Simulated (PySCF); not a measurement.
## Electronic structure of C4H5S (SMILES C/C=[C]\C=S) (doublet) in real space

```yaml
atoms:
  - { symbol: C, position_ang: [-1.5673, -0.2543, -0.3712] }
  - { symbol: C, position_ang: [-0.4675, 0.5812, 0.2131] }
  - { symbol: C, position_ang: [0.7924, 0.2985, 0.1478] }
  - { symbol: C, position_ang: [2.0626, -0.0375, 0.1288] }
  - { symbol: S, position_ang: [2.8009, -0.9800, 1.3660] }
  - { symbol: H, position_ang: [-2.2613, -0.5453, 0.4161] }
  - { symbol: H, position_ang: [-2.1185, 0.3243, -1.1115] }
  - { symbol: H, position_ang: [-1.1674, -1.1485, -0.8409] }
  - { symbol: H, position_ang: [-0.7852, 1.4950, 0.7034] }
  - { symbol: H, position_ang: [2.7202, 0.2712, -0.6740] }
```

Geometry: GFN2-xTB.

Theory: UKS B3LYP, pcH-1 on C H S, non-relativistic, mean-field spin-orbit, GIAO in PySCF 2.14.0, density-fitted response routines.

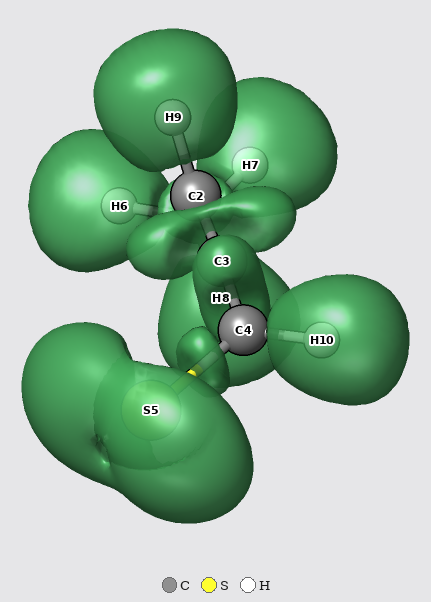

Figure 1. Isosurface of the electron localisation function at 0.8 (green), seen at an oblique angle. Core shells and regions of very low density are left out.

> What do the ELF domains correspond to?

The surface consists of three regions between bonded C–C atoms (shared pairs), one region between bonded C–S atoms (shared pairs), five regions around hydrogen nuclei and one ring or bowl of non-bonding electrons around S. Along the contacts the grid gives the following. C–C (1.29 Å): the ELF peaks at about 0.90 between the atoms (a multiple bond). C–S (1.72 Å): the ELF peaks at about 0.90 between the atoms: a covalent bond.

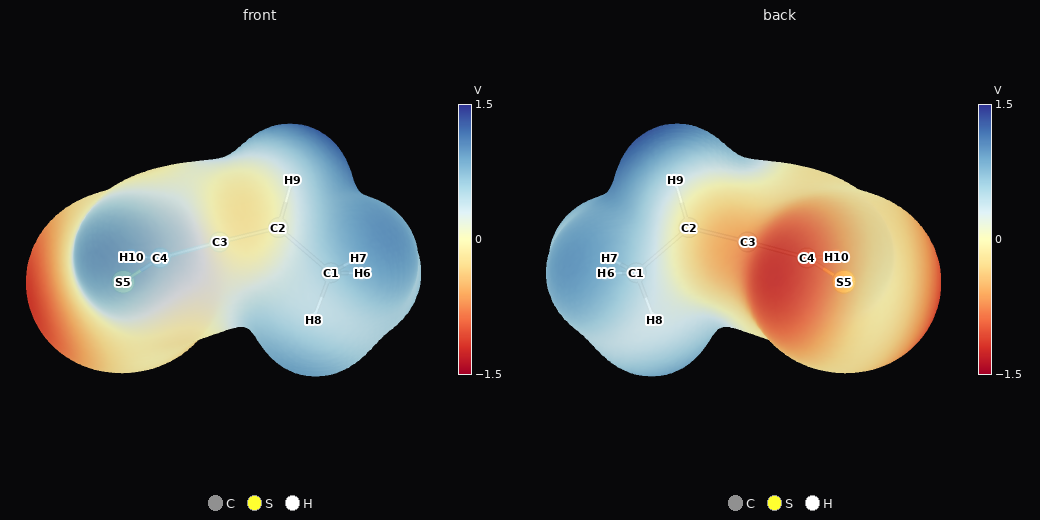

Figure 2. The electrostatic potential painted on the density surface at 0.002 e/bohr³, seen from the front and from behind; red is negative and blue positive.

> Which sites attract a positive test charge, and which a negative one?

A positive charge is drawn to the negative regions and a negative charge to the positive ones. The most negative region (about −1.2 V, or −28 kcal/mol for a unit charge) lies over S5, the most positive (about +1.3 V, or +30 kcal/mol for a unit charge) over H9.

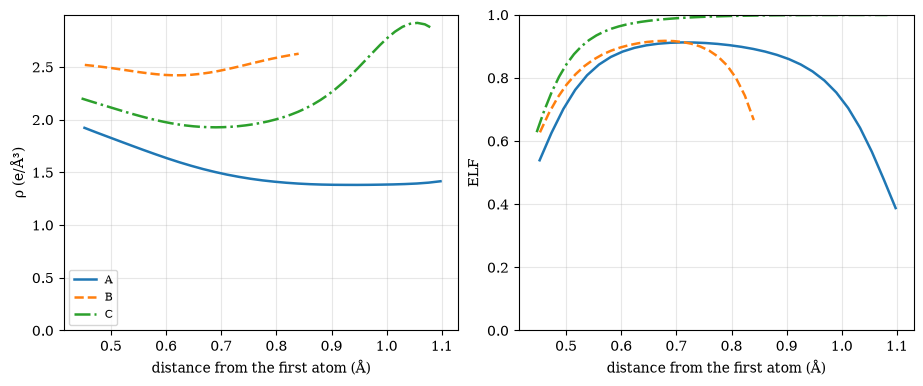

Figure 3. Total electron density and electron localisation function along straight lines between neighbouring atoms. The curves leave out the atomic cores.

> Which curve belongs to which contact (C–C, C–H and C–S)? The first atom named is at distance zero.

Curve A: C–S (1.72 Å): the density is about 1.4 e/Å³ at the midpoint; the ELF peaks at about 0.90 between the atoms, as expected for localised, covalent bonding. Curve B: C–C (1.29 Å): ρ at the midpoint is about 2.4 e/Å³; the ELF peaks at about 0.90 between the atoms: a short, multiple covalent bond. Curve C: C–H (1.08 Å): the density is about 2.1 e/Å³ at the midpoint; the ELF climbs to about 1 towards the hydrogen, as it does in any bond to H (an ordinary covalent bond to hydrogen).

Cost: the PySCF run behind this (10 atoms in its input) took 22 s of wall time on one thread of Arm Neoverse V1, with a peak memory of 0.7 GiB. The host was shared with other jobs.
